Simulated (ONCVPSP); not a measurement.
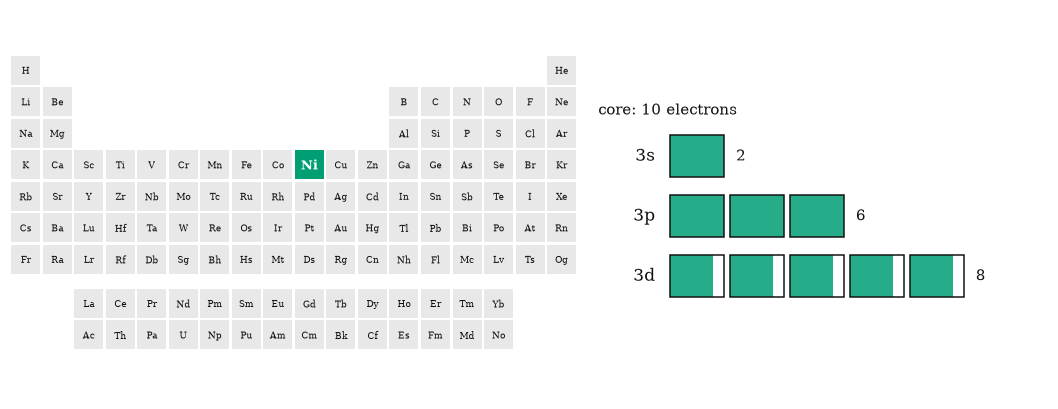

*Left, the place of nickel in the periodic table; right, the valence shells of the reference configuration: a box for each of the 2l + 1 orbitals, shaded by the share of the shell that is filled, with the electron count at the right.*

Ni: pseudopotential generation

Nickel (Ni, Z = 28), core [Ne], reference valence 3s2 3p6 3d8 (an ion of charge +2), valence charge 18. Computed at this level: ONCV potential, PBE, scalar-relativistic, made with ONCVPSP 4.0.1.

**Input file**
```
# ATOM AND REFERENCE CONFIGURATION
# atsym  z   nc   nv     iexc    psfile
  Ni 28.00    3    3        4      upf
#
#   n    l    f
    1    0    2.00
    2    0    2.00
    2    1    6.00
    3    0    2.00
    3    1    6.00
    3    2    8.00
#
# PSEUDOPOTENTIAL AND OPTIMIZATION
# lmax
    2
#
#   l,   rc,      ep,       ncon, nbas, qcut
    0    0.75    0.00    3    7    7.50
    1    0.75    0.00    5    8   10.90
    2    1.10    0.00    3    8   13.60
#
# LOCAL POTENTIAL
# lloc, lpopt,  rc(5),   dvloc0
    4    3    0.50    6.00
#
# VANDERBILT-KLEINMAN-BYLANDER PROJECTORs
# l, nproj, debl
    0    1    0.90
    1    1    1.10
    2    2    2.90
#
# MODEL CORE CHARGE
# icmod, fcfact, rcfact
    0    0.00    0.00
#
# LOG DERIVATIVE ANALYSIS
# epsh1, epsh2, depsh
   -6.00    5.00    0.04
#
# OUTPUT GRID
# rlmax, drl
    6.00    0.01
#
# TEST CONFIGURATIONS
# ncnf
    4
# nvcnf
#   n    l    f
    4
    3    0    2.00
    3    1    6.00
    3    2    8.00
    4    0    2.00
#
    4
    3    0    2.00
    3    1    6.00
    3    2    8.00
    4    0    1.00
#
    3
    3    0    2.00
    3    1    6.00
    3    2    7.00
#
    4
    3    0    2.00
    3    1    6.00
    3    2    8.00
    4    1    1.00
#
```

Hardware: 1 CPU thread, shared host.

Launched with:
```bash
oncvpsp.x < Ni.dat > Ni.out
```

**Output (extracts)**
```
ONCVPSP  (Optimized Norm-Conservinng Vanderbilt PSeudopotential)
scalar-relativistic version 4.0.1

#   n    l    f        energy (Ha)
    1    0    2.00    -3.0252323E+02
    2    0    2.00    -3.6793542E+01
    2    1    6.00    -3.1754922E+01
    3    0    2.00    -4.8048406E+00
    3    1    6.00    -3.3477472E+00
    3    2    8.00    -1.0424155E+00

Reference configufation results
  iterations    28
  all-electron total energy (Ha)   -1.51955692D+03

Begin loop to  construct optimized pseudo wave functions
and semi-local pseudopoentials for all angular momenta

Calculating optimized projector #   1

 for l=   0

    Fraction of norm inside rc  0.561771
    Optimizing pswf for qcut=   7.52 a_B^-1,  ecut=  28.27 Ha
    Residual kinetic energy error=  5.77D-02 Ha

    Energy error per electron        Cutoff
         Ha          eV             Ha
         0.01000     0.27211      135.31
         0.00100     0.02721      280.33

Calculating optimized projector #   1

 for l=   1

    Fraction of norm inside rc  0.518314
    Optimizing pswf for qcut=  10.92 a_B^-1,  ecut=  59.60 Ha
    Residual kinetic energy error=  4.76D-03 Ha

    Energy error per electron        Cutoff
         Ha          eV             Ha
         0.01000     0.27211       33.24
         0.00100     0.02721      150.12
         0.00010     0.00272      308.69
         0.00001     0.00027      357.87

   Wellstate for l =  2  n =  5
     eigenvalue =   1.8576
     asymptotic potential =   2.3576
     half-point radius =  2.7455

Calculating optimized projector #   1

 for l=   2

    Fraction of norm inside rc  0.684690
    Optimizing pswf for qcut=  13.60 a_B^-1,  ecut=  92.46 Ha
    Residual kinetic energy error=  4.55D-06 Ha

    Energy error per electron        Cutoff
         Ha          eV             Ha
         0.01000     0.27211       61.76
         0.00100     0.02721       73.08
         0.00010     0.00272       81.75
         0.00001     0.00027       89.27

Calculating optimized projector #   2

 for l=   2

    Fraction of norm inside rc  0.045893
    Optimizing pswf for qcut=  13.60 a_B^-1,  ecut=  92.46 Ha
    Residual kinetic energy error=  4.96D-06 Ha

    Energy error per electron        Cutoff
         Ha          eV             Ha
         0.01000     0.27211       56.40
         0.00100     0.02721       70.40
         0.00010     0.00272       81.02
         0.00001     0.00027       89.64

Construct Vanderbilt / Kleinmman-Bylander projectors

B matrix Hermiticity error, ll=   2
   1   2   -2.7551E-04

  Orthonormal projector coefficients -6.0276E+00 -4.1128E+00

Pseudoatom total energy -167.301864

Diagnostic tests using Vanderbilt-Kleinman-Bylander pseudopotentials
  1 or more projectors used as specified by nproj input data

   l    rcore       rmatch      e in        delta e   norm test  slope test

   0   0.7519997   0.7748320  -4.8048406   0.0006142   0.9999927   1.0004727

   1   0.7519997   0.7748320  -3.3477472  -0.0000968   0.9999975   1.0000837

   2   1.1027788   1.1362616  -1.0424155  -0.0000596   1.0001068   1.0000488
   2   1.1027788   1.1362616   1.8575845  -0.0000028   1.0003958   1.0003958

 Testing for bound ghosts
   n   l    E NL Schr. Eq   E Basis Diag.   E Cutoff

   1   0       -4.804226       -4.799418    222.44

   2   1       -3.347844       -3.336597    391.65

   3   2       -1.042475       -1.034847    283.15

 Testing for highly-localized positive-energy ghosts
       l    <radius>/rc     E Basis Diag.   E Cutoff

       0        0.917801        3.318333    222.44  WARNING - GHOST(+)

Test configuration 0

   n   l     f        eae           eps        diff
   1   0  2.0000 -302.52322818
   2   0  2.0000  -36.79354193
   2   1  6.0000  -31.75492161
   3   0  2.0000   -4.80484065   -4.80422649    6.14D-04
   3   1  6.0000   -3.34774717   -3.34784392   -9.68D-05
   3   2  8.0000   -1.04241554   -1.04247515   -5.96D-05

    Total energies and differences
      AE_ref= -1.51955692D+03  AE_tst= -1.51955692D+03  dif=  0.00D+00
      PS_ref= -1.67301864D+02  PS_tst= -1.67301864D+02  dif=  4.55D-13
      PSP excitation error= -4.55D-13

Test configuration 1

   n   l     f        eae           eps        diff
   1   0  2.0000 -301.79302479
   2   0  2.0000  -36.08165790
   2   1  6.0000  -31.04152425
   3   0  2.0000   -4.08135507   -4.06213284    1.92D-02
   3   1  6.0000   -2.62346029   -2.60437730    1.91D-02
   3   2  8.0000   -0.32611809   -0.30802903    1.81D-02
   4   0  2.0000   -0.20737762   -0.21398027   -6.60D-03

    Total energies and differences
      AE_ref= -1.51955692D+03  AE_tst= -1.52053716D+03  dif= -9.80D-01
      PS_ref= -1.67301864D+02  PS_tst= -1.68311512D+02  dif= -1.01D+00
      PSP excitation error=  2.94D-02

Test configuration 2

   n   l     f        eae           eps        diff
   1   0  2.0000 -302.12970706
   2   0  2.0000  -36.41105929
   2   1  6.0000  -31.37153017
   3   0  2.0000   -4.41610021   -4.40445545    1.16D-02
   3   1  6.0000   -2.95872329   -2.94746008    1.13D-02
   3   2  8.0000   -0.65871516   -0.64811320    1.06D-02
   4   0  1.0000   -0.48450941   -0.49880009   -1.43D-02

    Total energies and differences
      AE_ref= -1.51955692D+03  AE_tst= -1.52019455D+03  dif= -6.38D-01
      PS_ref= -1.67301864D+02  PS_tst= -1.67958579D+02  dif= -6.57D-01
      PSP excitation error=  1.91D-02

Test configuration 3

   n   l     f        eae           eps        diff
   1   0  2.0000 -303.27509033
   2   0  2.0000  -37.56643301
   2   1  6.0000  -32.52586860
   3   0  2.0000   -5.53382286   -5.53368429    1.39D-04
   3   1  6.0000   -4.06840434   -4.06883057   -4.26D-04
   3   2  7.0000   -1.72953876   -1.72806540    1.47D-03

    Total energies and differences
      AE_ref= -1.51955692D+03  AE_tst= -1.51818005D+03  dif=  1.38D+00
      PS_ref= -1.67301864D+02  PS_tst= -1.65925425D+02  dif=  1.38D+00
      PSP excitation error=  4.33D-04

Test configuration 4

   n   l     f        eae           eps        diff
   1   0  2.0000 -302.19076081
   2   0  2.0000  -36.46852295
   2   1  6.0000  -31.42914470
   3   0  2.0000   -4.47709616   -4.47586818    1.23D-03
   3   1  6.0000   -3.01975227   -3.01928508    4.67D-04
   3   2  8.0000   -0.71735470   -0.71661045    7.44D-04
   4   1  1.0000   -0.30889214   -0.30937228   -4.80D-04

    Total energies and differences
      AE_ref= -1.51955692D+03  AE_tst= -1.51998564D+03  dif= -4.29D-01
      PS_ref= -1.67301864D+02  PS_tst= -1.67731405D+02  dif= -4.30D-01
      PSP excitation error=  8.19D-04
```

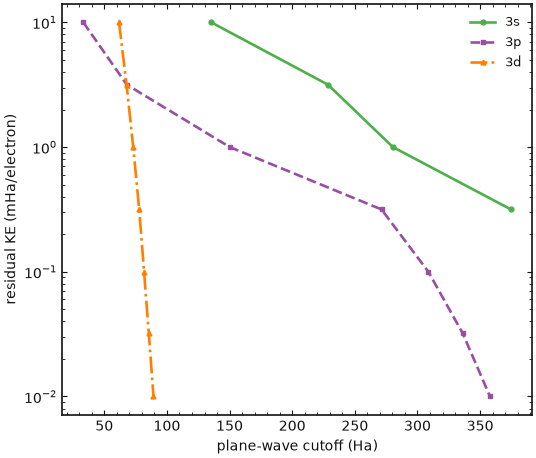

*Residual kinetic energy of the pseudo-waves (the first of each channel, and further valence shells) beyond the plane-wave cutoff, as the generator prints it.*

- Cutoffs for the occupied states: 280 Ha for 1 mHa and more than the generator's table reaches for 0.1 mHa per electron. The first is set by 3s.
- Hardest wave at 1 mHa per electron: 3s, with rc = 0.75 bohr and qcut = 7.5 1/bohr. The optimisation minimises, but can't always remove, the kinetic energy above qcut²/2 = 28.1 Ha, and a larger rc would as a rule soften the wave at some cost in transferability.
- Cutoffs for 1 mHa per electron: 3s: 280 Ha; 3p: 150 Ha; 3d: 73 Ha.

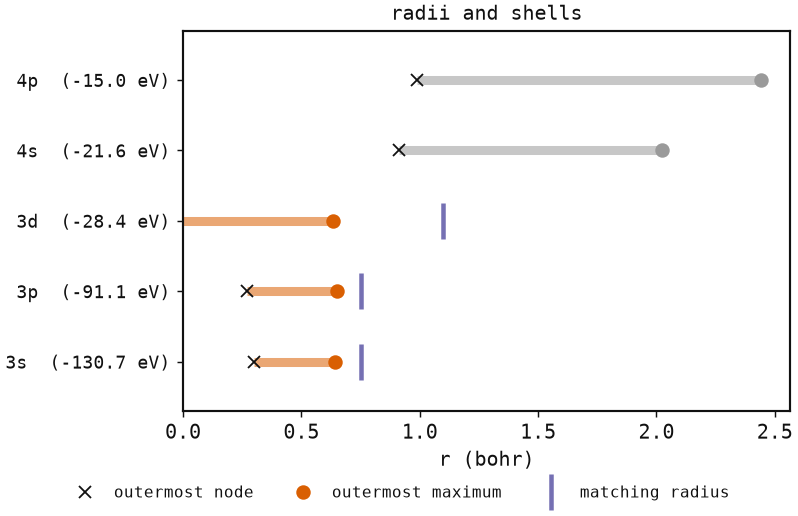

*Outer shells of the all-electron reference atom: each bar runs from the outermost node (or the nucleus) to the outermost maximum of u(r); the tick is the radius chosen for the pseudo-wave. Shells without a tick have no pseudo-wave of their own. Levels, nodes and maxima are from ld1.x, scalar-relativistic.*

- Radii against the shells: 3s: 0.75 bohr, outside the maximum; 3p: 0.75 bohr, outside the maximum; 3d: 1.10 bohr, outside the maximum.

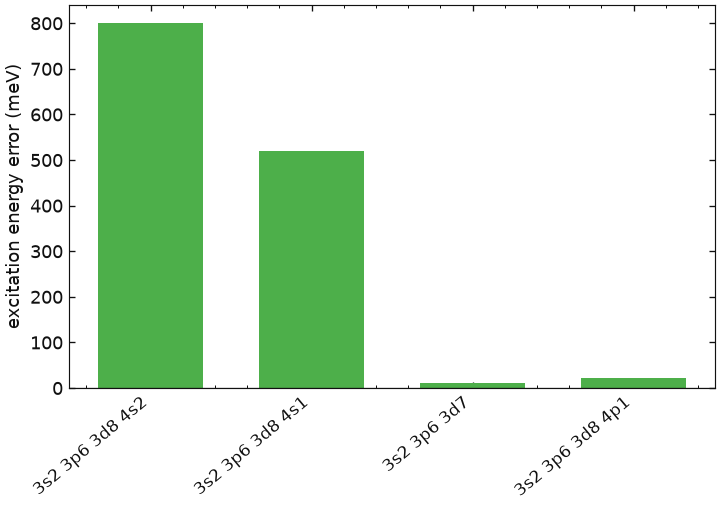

*Errors, all-electron minus pseudo, of the energies of valence configurations relative to the unpolarised reference 3s2 3p6 3d8.*

- Worst configuration: 3s2 3p6 3d8 4s2 (neutral): the error is +800 meV on an all-electron energy of -26.67 eV relative to the reference, or 3 %.
- Errors in meV: 3s2 3p6 3d8 4s2: +800; 3s2 3p6 3d8 4s1: +520; 3s2 3p6 3d7: +12; 3s2 3p6 3d8 4p1: +22.

**Summary**

- outcome: generated
- cutoffs needed: 280 Ha and more than the generator's table reaches (the cutoffs at which the residual kinetic energy of the hardest occupied pseudo-wave falls to 1 and 0.1 mHa per electron)
- ghost test: no bound ghost flagged; GHOST(+) flagged for s at 90.3 eV
- largest excitation error: +800 meV (all-electron minus pseudo) for 3s2 3p6 3d8 4s2, out of 4 test configurations
- range over which the phases arctan(r R′/R) at the test radius agree within 0.05 rad (a looser test near the poles than one of phase shifts): s: up to about 0.1 Ha; p: over the whole range computed; d: over the whole range computed; f: not judged, local potential alone
- wall time: 2.9 s

**Remarks**

An excitation error of 800 meV in its own tests makes this a poorly transferable potential. The scattering phases part by more than π/2 and stay apart in s from about 3.5 Ha: a level there is either far displaced or one that only the pseudo-atom has.
